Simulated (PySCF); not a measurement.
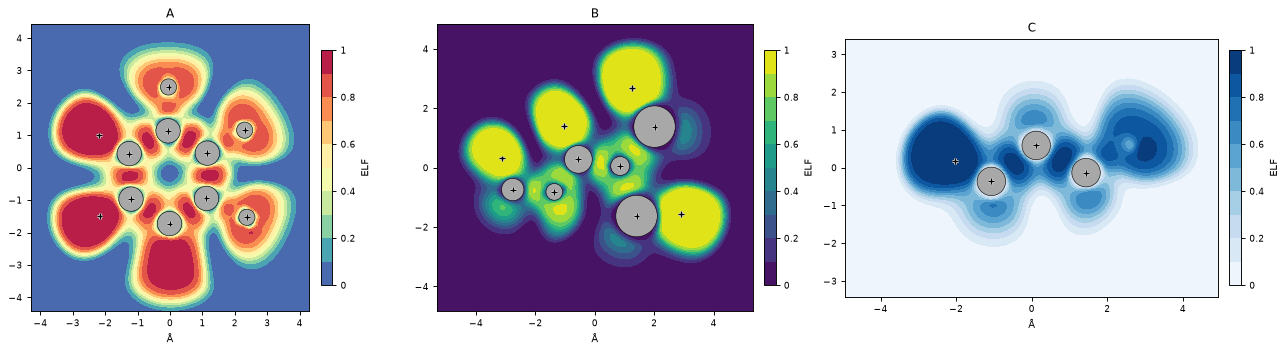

The electron localisation function of 3 systems, each on a plane through atoms (crosses mark nuclei in the plane; grey discs cover the cores).

Method: DFT single point, gas phase, functional wB97X in PySCF 2.14.0, density-fitted response routines.

System 1: C$_{4}$H$_{8}$O (SMILES CC[C@H]1CO1), the plane of atoms C2, C1 and H6. Geometry: PBE0-D3(BJ)/def2-SVP.

```xyz
13

C     1.5699    0.6112    0.1332
C     0.4685    0.0478   -0.7520
C    -0.5421   -0.7540    0.0207
C    -1.7787   -0.1601    0.5316
O    -1.7832   -0.9982   -0.6033
H     2.3110    1.1694   -0.4575
H     1.1621    1.2966    0.8926
H     2.1078   -0.1890    0.6661
H     0.9018   -0.5980   -1.5346
H    -0.0640    0.8555   -1.2798
H    -0.1344   -1.6189    0.5672
H    -1.9800    0.9027    0.3404
H    -2.2554   -0.5690    1.4320
```

System 2: CH$_{10}$BNOSi$_{2}$ (SMILES COBN([SiH3])[SiH3]), the plane of atoms B3, N4 and Si6. Geometry: PBE0-D3(BJ)/ma-def2-SVP.

```yaml
atoms:
  - { symbol: C, position_ang: [2.8545, -0.2355, 0.2479] }
  - { symbol: O, position_ang: [1.5131, 0.1706, 0.3056] }
  - { symbol: B, position_ang: [0.4898, -0.5474, -0.2355] }
  - { symbol: N, position_ang: [-0.8264, -0.0184, -0.1033] }
  - { symbol: Si, position_ang: [-2.2370, -0.8546, -0.7420] }
  - { symbol: Si, position_ang: [-0.9962, 1.5223, 0.7552] }
  - { symbol: H, position_ang: [2.9667, -1.1878, -0.2964] }
  - { symbol: H, position_ang: [3.2463, -0.3610, 1.2693] }
  - { symbol: H, position_ang: [3.4515, 0.5375, -0.2605] }
  - { symbol: H, position_ang: [0.7145, -1.5952, -0.8039] }
  - { symbol: H, position_ang: [-2.9826, 0.0323, -1.6854] }
  - { symbol: H, position_ang: [-1.7817, -2.0810, -1.4560] }
  - { symbol: H, position_ang: [-3.1673, -1.2341, 0.3646] }
  - { symbol: H, position_ang: [-0.5240, 1.4199, 2.1652] }
  - { symbol: H, position_ang: [-0.2744, 2.6211, 0.0530] }
  - { symbol: H, position_ang: [-2.4607, 1.8293, 0.7576] }
```

System 3: C$_{6}$H$_{2}$F$_{3}$ (SMILES Fc1[c-]ccc(F)c1F) (charge −1), the molecular plane. Geometry: PBE0-D3(BJ)/ma-def2-SVP.

```xyz
11

F    -2.0677    1.7348    0.0872
C    -1.0643    0.8017   -0.0427
C    -1.3087   -0.4132   -0.6444
C    -0.1752   -1.2481   -0.6965
C     1.0912   -0.9053   -0.1963
C     1.2460    0.3406    0.3951
F     2.4431    0.7304    0.8953
C     0.1636    1.2121    0.4805
F     0.3414    2.4191    1.0643
H    -0.2576   -2.2459   -1.1569
H     1.9553   -1.5764   -0.2547
```

**Which map belongs to which system?**

Panel A is system 3, C$_{6}$H$_{2}$F$_{3}$: the plane holds F, C and H. C–F (1.35 Å): the ELF peaks at about 0.85 between the atoms: a shared but strongly polarised pair. Panel B is system 2, CH$_{10}$BNOSi$_{2}$: the plane holds C, O, B, N, Si and H. B–O (1.36 Å): the ELF peaks at about 0.90 between the atoms: a polar covalent bond. Panel C is system 1, C$_{4}$H$_{8}$O: the plane holds C and H. C–H (1.10 Å): the ELF climbs to about 1 towards the hydrogen, as it does in any bond to H; an ordinary covalent bond to hydrogen.

Timing: 3 timed runs behind this (inputs of 11 to 16 atoms) needed 7.5 to 36 s of wall time each, on one thread of AMD EPYC 9R45 or Arm Neoverse V1. The hosts were shared with other jobs.
